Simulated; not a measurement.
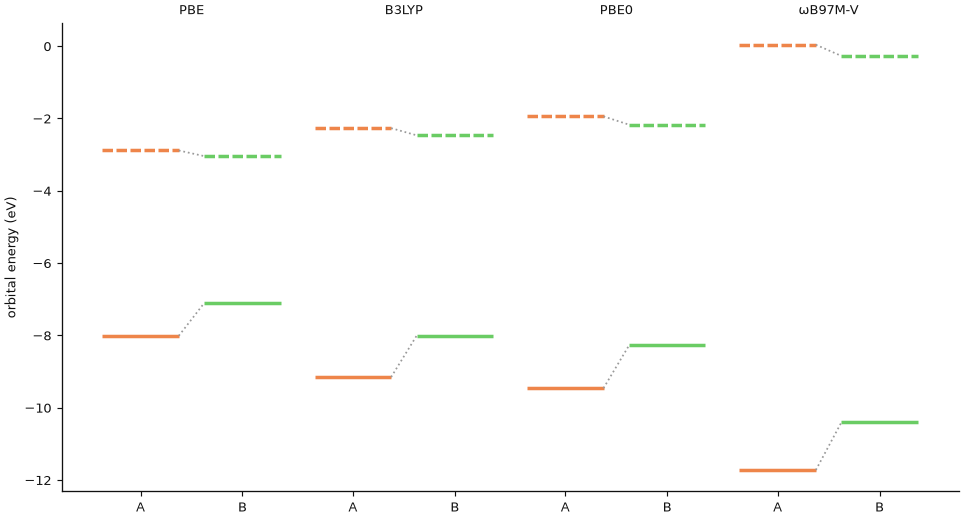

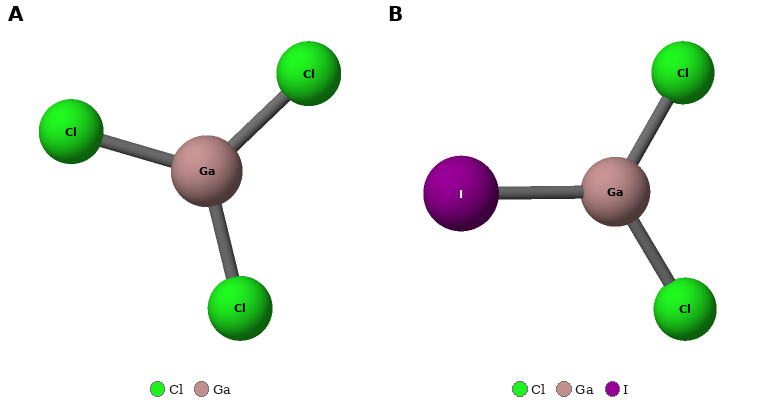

One change: A, GaCl₃ (SMILES [Cl][Ga]([Cl])[Cl]), becomes B, GaICl₂ (SMILES [Cl][Ga]([Cl])[I]). Cl on Ga is replaced by I. HOMO (solid) and LUMO (dashed) computed in def2-TZVPP at PBE0-D4/def2-TZVP geometries, both minima by their frequencies, gas phase. Empty levels above zero depend strongly on the basis.

**What does the change do to HOMO and LUMO?**

PBE: the HOMO rises by 0.91 eV, the LUMO falls by 0.16 eV, and the separation goes from 5.13 to 4.06 eV. B3LYP: the HOMO rises by 1.14 eV, the LUMO falls by 0.20 eV, and the separation goes from 6.89 to 5.54 eV. PBE0: the HOMO rises by 1.18 eV, the LUMO falls by 0.23 eV, and the separation goes from 7.52 to 6.11 eV. ωB97M-V: the HOMO rises by 1.32 eV, the LUMO falls by 0.31 eV, and the separation goes from 11.76 to 10.14 eV.

**Do the functionals agree on the effect?**

They agree on the direction for both levels; the HOMO shift lies between 0.91 and 1.32 eV and the LUMO shift between −0.31 and −0.16 eV, while the separations themselves differ by up to 6.6 eV between functionals.

Known limits of this run: core potentials past krypton; spin-orbit coupling is left out, and with I it can shift these values.
